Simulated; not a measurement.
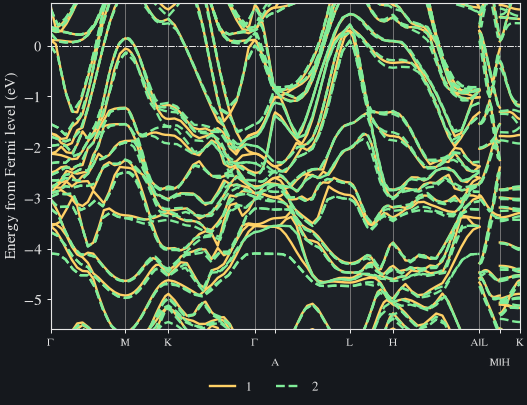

Band structures of IrRu3, space group P-6m2, 4 atoms in the cell, by two methods on the same cell. Each is counted from its own Fermi level.

Q: Which curve is which? The methods: PBE, PBE+SOC.

A: 1 is PBE; 2 is PBE+SOC. PBE gives a metal and PBE+SOC gives a metal. Spin-orbit coupling splits levels that are degenerate without it.

Settings. PBE: DFT PBE, scalar-relativistic, plane waves, PAW, no spin polarisation, 18×18×6 k mesh, 420 eV cutoff. PBE+SOC: DFT PBE, spin-orbit coupling, plane waves, PAW, 18×18×6 k mesh, 420 eV cutoff, Gaussian smearing of 0.1 eV.

The structure is an invented one, so it need not be a known or stable phase.

Cost: of two timed runs behind this (inputs of 4 atoms), the shorter took 59 s of wall time and the longer 2.2 min, on one thread of Intel Xeon 6975P-C (Granite Rapids). The hosts were shared, so the times are rough. The program was a development build.
